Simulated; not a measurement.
# Vibrational modes of HfO₂

HfO₂, trigonal, space group P3̄m1 (No. 164), with a = 3.219 Å and c = 5.219 Å. Drawn are three of the zone-centre modes. The arrows give direction and relative size of each atom's displacement. Modes computed with PBEsol by linear response (a plane-wave cutoff of 420 eV and 9 × 9 × 4 k-points), at the computed lattice constants.

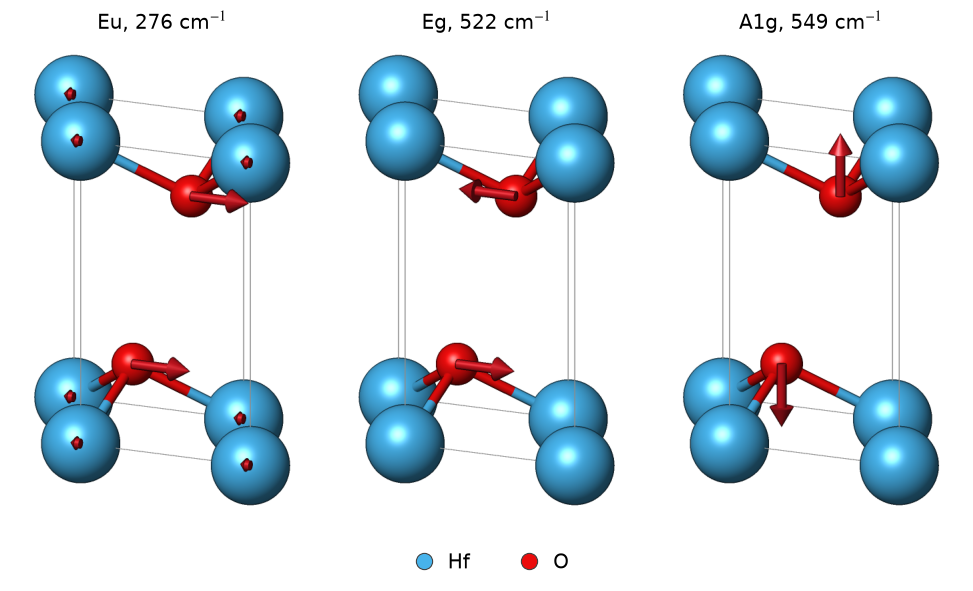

The Eu mode at 276 cm⁻¹ is twofold, so the motion can also point elsewhere; in it O has 85 % of the kinetic energy. It absorbs infrared light. The Eg mode at 522 cm⁻¹ is twofold, so the motion can also point elsewhere; in it the Hf atom stays at rest and the O atoms move. It is seen in Raman scattering. The A1g mode at 549 cm⁻¹: the Hf atom stays at rest and the O atoms move. It is seen in Raman scattering. For polar vibrations these are the transverse frequencies; the longitudinal partner, which the crystal's own electric field lifts, lies higher.

The structure was drawn up for calculations; no measured crystal of this kind stands behind it.

The run (DFPT phonons and Raman tensors, PBEsol, HfO2, 3 atoms, k-mesh 9×9×4, cutoff 420 eV) took 7 min on 8 threads of Arm Neoverse N1, shared host.
